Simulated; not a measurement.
**TlAgS₂: Wannier-function calculation**

System: TlAgS₂ (P-4m2, 4 atoms in the cell).
Method: maximally localised Wannier functions of PBE bands, plane waves, PAW, no spin polarisation.

The structure was built on a prototype by a generator; it need not be a known phase. The geometry comes from this level: r2SCAN. It belongs to a series of runs on one base structure; here: anion s p. Figures and captions count atoms from 1; the log counts them from 0 in places.

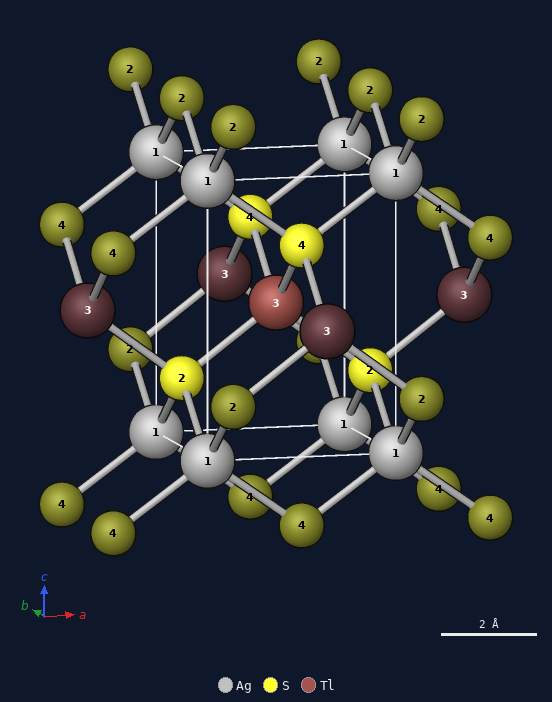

**Figure 1.** The input geometry (ball-and-stick view of the cell of the calculation, seen slightly off an axis; neighbours outside the cell are drawn fainter; atoms are numbered from 1 in the order of the input). An atom can appear more than once, as a periodic image. Near neighbours in the periodic cell (some may lie outside the picture): Ag has 4 S at 2.54 Å; S has 2 Ag at 2.54 Å and 2 Tl at 2.58 Å; Tl has 4 S at 2.58 Å.

Input file
```yaml
crystal:
  lattice:
    - [4.1384415721, 0.0, 0.0]
    - [0.0, 4.1384415721, 0.0]
    - [0.0, 0.0, 6.0023384835]
  atoms:
    - { symbol: Ag, position: [0.0, 0.0, 0.0] }
    - { symbol: S, position: [0.0, 0.5, 0.2445828669] }
    - { symbol: Tl, position: [0.5, 0.5, 0.5] }
    - { symbol: S, position: [0.5, 0.0, 0.7554171331] }
kpoints:
  mp_grid: { grid: [6, 6, 4] }
  band_path:
    path:
      - [[0.0, 0.0, 0.0], [-2.81912583304e-52, 0.5, 3.467260841676e-69], [0.5, 0.5, 2.229816918737e-34], [0.0, 0.0, 0.0], [2.285746151903e-53, 2.472454245622e-85, 0.5], [2.285746151903e-53, 0.5, 0.5], [0.5, 0.5, 0.5], [2.285746151903e-53, 2.472454245622e-85, 0.5]]
      - [[-2.81912583304e-52, 0.5, 3.467260841676e-69], [2.285746151903e-53, 0.5, 0.5]]
      - [[0.5, 0.5, 2.229816918737e-34], [0.5, 0.5, 0.5]]
    npoints: 10
hamiltonian:
  xc: pbe
scf:
  occupations: { method: fermi_dirac, width: 0.02 }
  n_extra_bands: 6
output:
  forces: false
  stress: false
  eigenvalues: true
  wannier:
    kmesh: [6, 6, 4]
    projections: [{ species: S, l: s, shell: 3 }, { species: S, l: p, shell: 3 }]
    minimise: true
    write_hr: true
    conv_tol: 1.0e-08
    max_iter: 3000
  write_density: true
  write_potential: true
  elf: true
  volumetric_format: npy
```

File wannier.win
```
! dft wannier90 interface
! projections by site (counted from 0) and shell: 1 3S, 3 3S, 1 3P, 3 3P
! states of the run's bands (counted from 1): 5-6, combinations of 13-23
! their least projectability: 0.2042
num_bands = 8
num_wann  = 8
num_iter  = 2000
conv_tol = 1e-8
conv_window = 5
guiding_centres = true
write_hr = true

begin unit_cell_cart
Ang
             4.1384415721                      0.0                      0.0
                      0.0             4.1384415721                      0.0
                      0.0                      0.0             6.0023384835
end unit_cell_cart

begin atoms_frac
Ag                       0.0                      0.0                      0.0
S                        0.0                      0.5             0.2445828669
Tl                       0.5                      0.5                      0.5
S                        0.5                      0.0             0.7554171331
end atoms_frac

mp_grid = 6 6 4
```

Hardware: 4 threads of Arm Neoverse V2, 24 GiB of memory available, shared host.

Launched with:
```bash
dft run input.yaml --threads 4 --pin off --max-ram 3686MiB --backend cpu --events-out ev --progress --plain --runs-dir out
```

Log
```
scf.n_extra_bands = 6 over 22 filled bands (N_el = 44.0): the run solves 28 bands
Engine: dft, aarch64-unknown-linux-gnu
Pseudopotentials: kind: paw
Pseudopotential: Ag, paw, valence charge 19, recommended cutoff 420 eV (normal), Ag.paw
Pseudopotential: S, paw, valence charge 6, recommended cutoff 420 eV (normal), S.paw
Pseudopotential: Tl, paw, valence charge 13, recommended cutoff 420 eV (normal), Tl.paw
Functional definition: PBE
  parameter kappa = 0.804
  parameter beta = 0.06672455060314922
  exchange = pbe_x(kappa = kappa, mu = beta*pi^2/3)
  correlation = pbe_c(beta = beta)
Crystal: 4 atoms, lattice volume = 102.800 Å³
Basis set: ecut = 420 eV, 1981 PW (Γ)
Bands: 28, of which v1, the nominal top of the filled ones, is band 22 counted from 1 (21 counted from 0)
Symmetry: 8 space group operations
Space group: P-4m2 (ITA 115), of the structure as read, at distance tolerance 4.7e-5 Å
k-points: 30 of 144 (time reversal used)
Non-local potential: Ag, projectors of the file, l = 0: 3, l = 1: 2, l = 2: 2, l = 3: 1
Non-local potential: S, projectors of the file, l = 0: 2, l = 1: 2, l = 2: 2
Non-local potential: Tl, projectors of the file, l = 0: 2, l = 1: 2, l = 2: 2, l = 3: 1
PAW form: soft (Blöchl's): semilocal exchange-correlation on the pseudo side does not see the compensation charge
PAW one-centre angular grid: Ag, 590 points (default); XC on 64 Gauss nodes
PAW one-centre angular grid: S, 110 points (default); XC on 64 Gauss nodes
PAW one-centre angular grid: Tl, 590 points (default); XC on 64 Gauss nodes
Initial density: superposition of atomic densities (neutral atoms: chi_scale 0, normalization atom), corrected by the library's trained network
Initial wavefunctions: pseudopotential atomic-orbital guess
Functional: x = pbe(κ = 0.804, μ = 0.2195149727645171), c = pbe(β = 0.06672455060314922)
SCF iter   1: F=—  HF=-20839.381461 eV  |F-HF|=—  |Δ(HF+E_count)|=         —  Δρ=9.29e-4  dr2=9.53e-4  ethr=1.77e-3  ⟨swp⟩=6.2  Hψ=3754  notcnv=0
preconditioner: auto → Resta (q_TF=auto, 2.368 Å⁻¹)  ε∞=5.0  [insulator: Δε(μ)=0.218 eV  Ē_g=11.050 eV  σ=0.020 eV  W_gap=0.56  n_scr=20 (ndim 8)  ℏωp=22.0 eV  f_vac=0.092  D(μ)=0.42/eV (n_scr^D=0)  ε∞_Penn≈5.0]
SCF iter   2: F=—  HF=-20839.383653 eV  |F-HF|=—  |Δ(HF+E_count)|=   2.19e-3  Δρ=5.15e-4  dr2=2.66e-4  ethr=2.17e-6  ⟨swp⟩=3.0  Hψ=1996  notcnv=0  defer=32
SCF iter   3: F=—  HF=-20839.383744 eV  |F-HF|=—  |Δ(HF+E_count)|=   9.09e-5  Δρ=2.34e-4  dr2=9.39e-5  ethr=6.04e-7  ⟨swp⟩=2.5  Hψ=1299  notcnv=0  defer=32
SCF iter   4: F=—  HF=-20839.383781 eV  |F-HF|=—  |Δ(HF+E_count)|=   3.65e-5  Δρ=7.73e-5  dr2=9.54e-6  ethr=2.13e-7  ⟨swp⟩=2.0  Hψ=1125  notcnv=0  defer=32
SCF iter   5: F=—  HF=-20839.383789 eV  |F-HF|=—  |Δ(HF+E_count)|=   8.33e-6  Δρ=2.89e-5  dr2=1.54e-6  ethr=2.17e-8  ⟨swp⟩=2.0  Hψ=1117  notcnv=0  defer=32
SCF iter   6: F=-20839.383792 eV  HF=-20839.383792 eV  |F-HF|=1.09e-7  |Δ(HF+E_count)|=   2.48e-6  Δρ=5.97e-6  dr2=4.05e-8  ethr=2.27e-10  ⟨swp⟩=5.3  Hψ=3083  notcnv=0
SCF 1 converged in 6 iterations: F = -20839.383792 eV  dr2 = 4.05e-8
  greatest PAW one-centre occupation: 1.000 electrons in one spin orbital (limit 2), on the Ag atom at site 0 (counted from 0), in its partial waves of l = 0
NSCF: frozen V_eff on 93 k-points
NSCF: frozen V_eff on 33 k-points
the Wannier pass solved 33 of the 144 points of its mesh, and has the states at the others by symmetry: states obtained by the crystal's operations at points that were solved too leave a residual of 4.39e-13 eV (read by the count's bands and the next), within 6.67e-6 eV
NSCF: frozen V_eff on 33 k-points
the Wannier pass solved 33 of the 144 points of its mesh, and has the states at the others by symmetry: states obtained by the crystal's operations at points that were solved too leave a residual of 4.93e-13 eV (read by the count's bands and the next), within 6.67e-6 eV
SCF converged after 6 iterations
Free energy (F): -20839.383792 eV
Harris-Foulkes:  -20839.383792 eV  (|F-HF|=1.09e-7)
Internal energy: -20839.383264 eV  (E = F + TS)
E sigma→0 (E₀):  -20839.383528 eV
Entropy (-TS):   -0.000528 eV (-0.132 meV/atom)
Fermi energy:    6.942592 eV
--- Per-component energies (eV) ---
  E_band       = -433.767478
  E_kinetic    = 1076.862092
  E_local      = -4899.797902  (includes V_loc(G=0)·N_el)
  E_nonlocal   = 456.587529
  E_hartree    = 2092.119956
  E_xc         = -605.850858
  E_vxc        = -547.067165  (∫ρ·V_xc dr)
  E_paw        = -15273.686352  (= ΣΔE_a)
  E_vpaw       = -704.596194  (= ΣTr[D̂ρ^β])
  E_aug_tail   = 0.000351  (compensation charges beyond the density's cutoff)
  E_ewald      = -3685.618080
  E_smearing   = -0.000528  (= −TS)
  E_closure    = 0.000000  (closes the sum)
  Σ components = -20839.383792   (vs F -20839.383792, Δ=0.00e0)
--- Band table (eV; the first three rows and the last of 30) ---
  k-point 0: bands = ["-83.7267", "-47.2452", "-47.2452", "-47.2024", "-6.3712", "-6.0545", "-4.5279", "-4.5279", "-4.3961", "-4.2600", "-3.8057", "0.9763", "2.7729", "2.7729", "2.9264", "3.7695", "3.8892", "4.3164", "4.3164", "6.3950", "6.7336", "6.9379", "6.9379", "9.7608", "10.6520", "12.3539", "12.3539", "12.8641"]
  k-point 1: bands = ["-83.7267", "-47.2452", "-47.2452", "-47.2024", "-6.3130", "-6.0833", "-4.5283", "-4.5283", "-4.3933", "-4.2599", "-3.8867", "0.9935", "2.6993", "2.6993", "3.0110", "3.8888", "3.9701", "4.5619", "4.5619", "5.5115", "6.6545", "6.6545", "7.6337", "9.7131", "10.8034", "12.3581", "12.7310", "12.7310"]
  k-point 2: bands = ["-83.7267", "-47.2452", "-47.2452", "-47.2024", "-6.2161", "-6.1497", "-4.5287", "-4.5287", "-4.3895", "-4.2599", "-3.9681", "1.0095", "2.6365", "2.6365", "3.0739", "3.8884", "4.4840", "4.7421", "4.8596", "4.8596", "6.3166", "6.3166", "8.1923", "9.5439", "11.3782", "11.5808", "13.2475", "13.2475"]
  k-point 29: bands = ["-83.7267", "-47.2459", "-47.2459", "-47.2023", "-6.0551", "-6.0551", "-4.3760", "-4.3700", "-4.3137", "-3.6374", "-3.6374", "0.0770", "2.4214", "2.9459", "3.0723", "3.3277", "3.3277", "4.2668", "4.4656", "4.4656", "4.7558", "5.0543", "9.0072", "11.4306", "11.4306", "12.8402", "13.4080", "13.4080"]
Wannier search: line search 1 of at most 3000: gauge-dependent spread (as the search counts it) 2.6932029 Å², largest recent change 8.9e-1 Å² and fall left 8.5e-3 Å² against conv_tol 1.0e-8 Å², 0 stops escaped
```

File rho_z.tsv
```
# z_ang	rho[e/angstrom^3]
# format = dft-planar-average/11
# lattice	4.138441572	0.000000000	0.000000000
# lattice	0.000000000	4.138441572	0.000000000
# lattice	0.000000000	0.000000000	6.002338483
# sites	4
# site	47	0.000000000	0.000000000	0.000000000
# site	16	0.000000000	2.069220786	1.468069154
# site	81	2.069220786	2.069220786	3.001169242
# site	16	2.069220786	0.000000000	4.534269329
0.000000	1.133669e0
0.133385	1.070118e0
0.266771	9.030486e-1
0.400156	6.895937e-1
0.533541	4.921882e-1
0.666926	3.530657e-1
0.800312	2.819271e-1
0.933697	2.593513e-1
1.067082	2.555793e-1
1.200468	2.530932e-1
1.333853	2.494348e-1
1.467238	2.478988e-1
1.600624	2.508763e-1
1.734009	2.559306e-1
1.867394	2.589436e-1
2.000779	2.600204e-1
2.134165	2.659811e-1
2.267550	2.881396e-1
2.400935	3.352291e-1
2.534321	4.067663e-1
2.667706	4.921011e-1
2.801091	5.721612e-1
2.934477	6.220449e-1
3.067862	6.220449e-1
3.201247	5.721612e-1
3.334632	4.921011e-1
3.468018	4.067663e-1
3.601403	3.352291e-1
3.734788	2.881396e-1
3.868174	2.659811e-1
4.001559	2.600204e-1
4.134944	2.589436e-1
4.268330	2.559306e-1
4.401715	2.508763e-1
4.535100	2.478988e-1
4.668485	2.494348e-1
4.801871	2.530932e-1
4.935256	2.555793e-1
5.068641	2.593513e-1
5.202027	2.819271e-1
5.335412	3.530657e-1
5.468797	4.921882e-1
5.602183	6.895937e-1
5.735568	9.030486e-1
5.868953	1.070118e0
```

File wannier.spreads.toml
```
omega_i_ang2 = 31.175775131144746
omega_d_ang2 = 0.10997454068118108
omega_od_ang2 = 1.129933841224197
omega_total_ang2 = 32.415683513050126
least_projectability = 0.20416265762970148
b_vectors_match_mmn = true
n_iter = 29
converged = true
rejected_fitted_steps = 1

[[wannier]]
r = [1.5462178339075132, 0.00000000022296424386081008, 4.702997793694616]
spread = 3.917610399294176

[[wannier]]
r = [0.00000000033243884281747684, 2.5922237381955386, 1.2993406896764237]
spread = 3.91761039977216

[[wannier]]
r = [2.5922237381468816, 0.00000000026139275282374787, 4.702997793910386]
spread = 3.917610400934084

[[wannier]]
r = [0.00000000032357955921423134, 1.5462178340914685, 1.2993406894982111]
spread = 3.9176104025226532

[[wannier]]
r = [0.4151371997999682, 2.069220785967048, 1.8968457018210065]
spread = 4.186310465146828

[[wannier]]
r = [2.069220786117325, 0.415137200001211, 4.105492782073568]
spread = 4.1863104691421995

[[wannier]]
r = [2.069220786095493, -0.4151372006250577, 4.10549278335165]
spread = 4.186310487182769

[[wannier]]
r = [-0.41513720066100035, 2.0692207859798843, 1.896845700001967]
spread = 4.186310489055211

[[curvature_check]]
after_line_search = 11
omega_tilde_before_ang2 = 2.510939950309101
krylov_steps = 34
lowest_ritz_value_ang2 = -1.5216698635232493
residual_ang2 = 6.109452993929852e-13
settled = true
first_negative_step = 3
curvature_along_ang2 = -1.5096325698864494
angle_rad = 0.8249919405332772
omega_tilde_after_ang2 = 1.8018876451597439
outcome = "escaped"

[[curvature_check]]
after_line_search = 29
omega_tilde_before_ang2 = 1.2399083819053782
krylov_steps = 19
lowest_ritz_value_ang2 = 0.8718860326606542
residual_ang2 = 6.592340834085269e-9
settled = true
outcome = "no-negative-curvature"
```

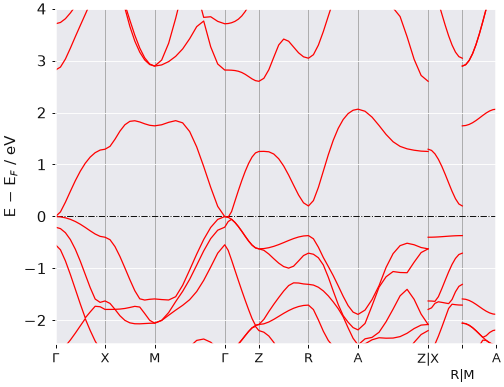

**Figure 2.** Band structure along Γ–X–M–Γ–Z–R–A–Z|X–R|M–A, with energies from the Fermi level.

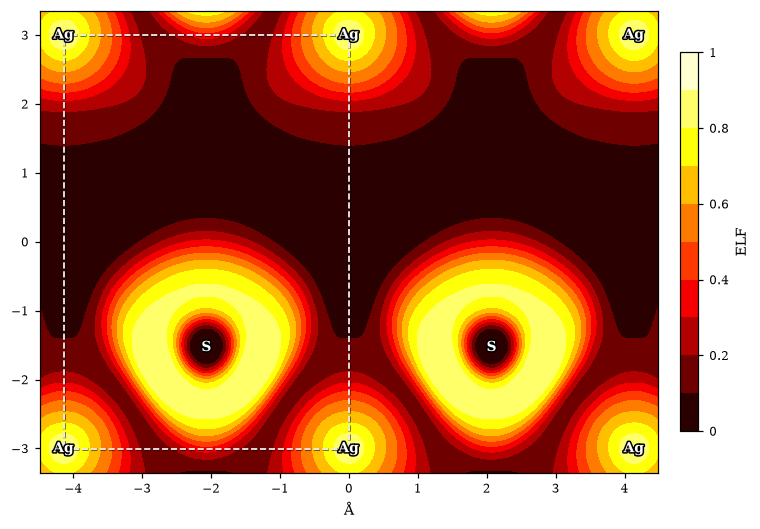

**Figure 3.** ELF on the (100) plane of the conventional cell. Atoms in the plane: Ag and S. Ag–S (2.54 Å): the ELF peaks at about 0.90 in the valence shell of S, 0.8 Å from its nucleus, and drops to about 0.15 between the two atoms. The strong features right at Ag lie inside the PAW spheres (semicore, d or f shells) and say nothing about bonding. Core electrons are frozen (PAW), so the fields are smoothed inside the atomic spheres.

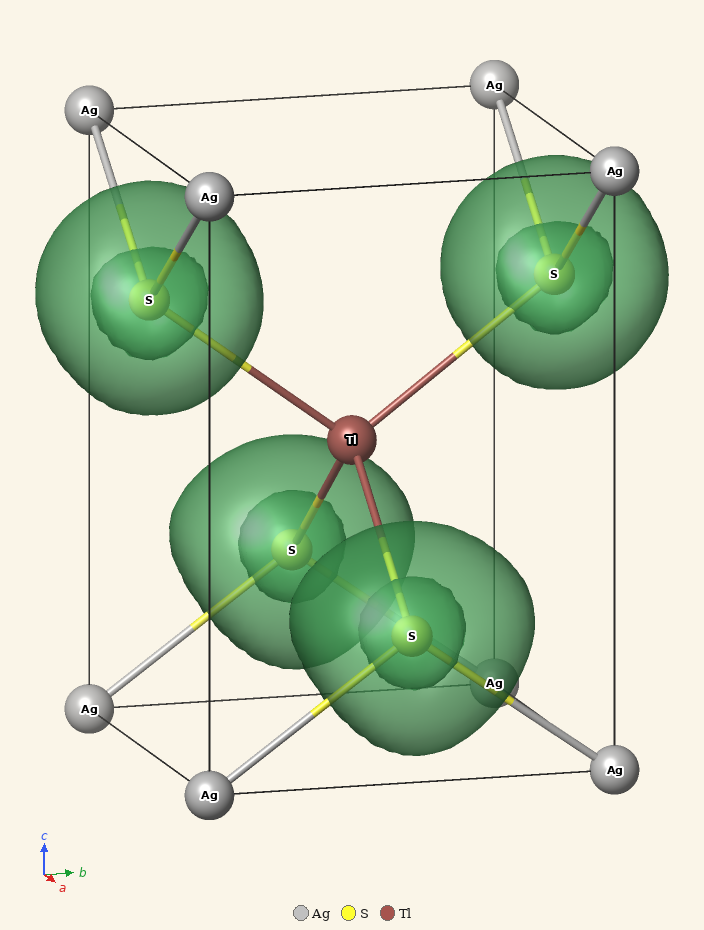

**Figure 4.** Isosurface of the ELF at 0.7 (green), seen slightly off an axis. Only the valence region is drawn (cores and ρ < 0.01 e/Å³ removed). Sticks mark near contacts. The outline is the cell set on symmetry axes. Values along the shortest contacts: Ag–S (2.54 Å): the ELF peaks at about 0.90 in the valence shell of S, 0.8 Å from its nucleus, and drops to about 0.15 between the two atoms. Tl–S (2.58 Å): the ELF peaks at about 0.85 in the valence shell of S, 0.8 Å from its nucleus, and drops to about 0.25 between the two atoms.

Results in brief

```csv
quantity,value
outcome,converged
space group (tolerance 0.01 Å),P-4m2 (115)
electrons treated,44
free energy,−20839.3838 eV
total spread of the Wannier functions,32.416 Å²
Fermi energy,6.943 eV
band gap,none (metallic)
wall time,10 s (CPU time 39 s)
peak memory,0.49 GiB
```

Notes

Spin–orbit coupling is left out, which matters for Tl.
